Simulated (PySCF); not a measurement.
The calculation's input:

```
{"job": {"kind": "uv", "xc": "B3LYP", "basis": "def2-SVPD", "nstates": 8, "ntriplets": 3}, "charge": 0, "multiplicity": 1}
Br     3.396497     1.062510    -1.506412
Al     2.423416    -0.112941     0.149141
Br     3.608198    -1.226520     1.705074
C      0.474333    -0.126706     0.178757
C     -0.368302     0.502642    -0.710866
C     -1.733233     0.308559    -0.432309
C     -1.932173    -0.467634     0.667150
S     -0.464240    -0.975972     1.383995
H     -0.005901     1.088038    -1.541341
H     -2.530624     0.725136    -1.021762
H     -2.862544    -0.774440     1.102608
```

Command:

```sh
OMP_NUM_THREADS=1 python probes_run.py task.json out
```

Geometry: GFN2-xTB.

The calculation used B3LYP/def2-SVPD, SCF density, gas phase in PySCF.

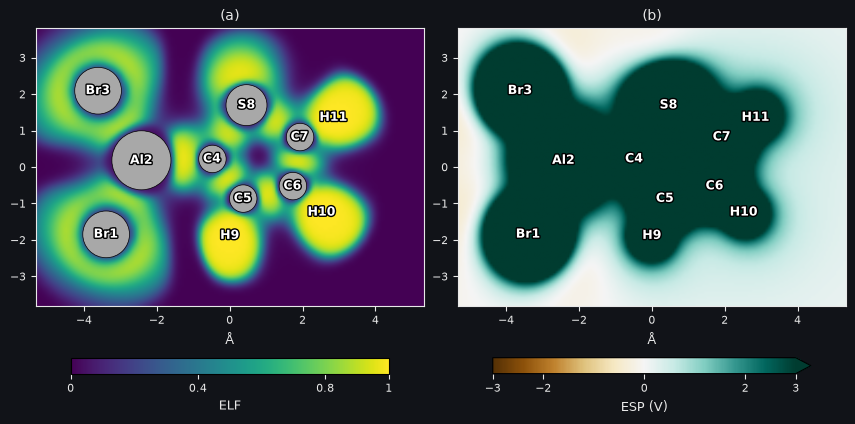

C$_{4}$H$_{3}$AlBr$_{2}$S (SMILES [Br][Al]([Br])[c]1cccs1). (a) electron localisation function; (b) molecular electrostatic potential on the molecular plane. Grey discs cover the atomic cores in the ELF map.

Read the bonding off the picture.

The plane passes through Br, Al, C, S and H nuclei.
C–C (1.36 Å): the ELF peaks at about 0.95 between the atoms; a covalent bond.
C–S (1.71 Å): the ELF peaks at about 0.90 between the atoms (a covalent bond).
C–Al (1.95 Å): the ELF peaks at about 0.95 between the atoms (a shared but strongly polarised pair).
Al–Br (2.25 Å): the ELF peaks at about 0.85 in the valence shell of Br, 1.1 Å from its nucleus, and is about 0.85 at the midpoint.
C–H (1.07 Å): the ELF climbs to about 1 towards the hydrogen, as it does in any bond to H (a covalent bond by its length).
The ELF also peaks beside Br1, Br3 and S8, away from the bonds: lone-pair regions.
Outside the dense part of the molecule the potential is most negative (−0.4 V) near Br1.

Timing: the TDDFT B3LYP/def2-SVPD run behind this (11 atoms in its input) took 71 s of wall time on one thread of Arm Neoverse V2, with a peak memory of 0.95 GiB. The host was shared with other jobs, which can slow a run.
